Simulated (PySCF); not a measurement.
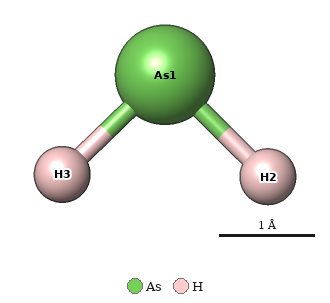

**Figure 1.** The input geometry (ball-and-stick view, seen at a tilt; atoms are numbered from 1 in the order of the input). Bond lengths as drawn: As–H 1.53 Å.

AsH2 (charge +1): single-point calculation

The run: single-point calculation of AsH2, charge +1. Method and program: RPA (PBE)/cc-pVTZ, RKS (PySCF 2.14.0).

The geometry is that of the parent species in another charge or spin state. The geometry comes from this level: PBE0-D4/def2-TZVP.

Input file (calc.py)
```python
from pyscf import gto, dft
from pyscf.gw.rpa import RPA

system = gto.M(
    atom='''
As    -1.083399     0.618753    -0.519278
H      1.285789     1.503712     0.867592
H     -0.202371    -2.122465    -0.348314
''',
    max_memory=1860,
    basis='cc-pvtz',
    charge=1,
    verbose=3,
    unit='bohr',
)

ks = dft.RKS(system, xc='pbe')
ks.conv_tol = 1e-10
ks.grids.level = 5
ks.kernel()
if not ks.converged:
    ks = ks.newton().run(ks.mo_coeff, ks.mo_occ)

rpa = RPA(ks, frozen=9)
rpa.kernel()
e_exx = ks.to_hf().energy_tot(ks.make_rdm1())
e_final = e_exx + rpa.e_corr
print(f'total energy: {e_final:.8f} hartree')
```

Launched with:
```bash
OMP_NUM_THREADS=1 python calc.py
```

What the program printed
```
converged SCF energy = -2236.38741164688
E(RPA) = -2237.74389276406  E_corr = -0.33550766236861  E_hf = -2237.40838510169
total energy: -2235.37107417 hartree
```

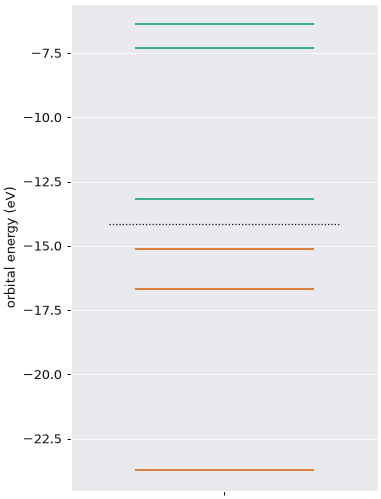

**Figure 2.** Orbital energies near the frontier (SCF reference); the dotted line parts filled from empty levels, and levels within 0.02 eV of each other stand side by side. Highest filled −15.14 eV, lowest empty −13.18 eV, 1.96 eV apart.

Summary

```csv
quantity,value
outcome,converged
total energy,−2235.371074 hartree
SCF energy,−2236.387412 hartree
correlation energy,−0.335508 hartree
basis functions,71
HOMO of the SCF reference,−15.14 eV
LUMO of the SCF reference,−13.18 eV
hardware,"1 thread of Intel Xeon @ 2.70GHz, 189 GiB of memory available, shared host"
wall time,8.7 s
peak memory,0.33 GiB
```

Further notes kept with the run: dipole of an ion depends on the origin.
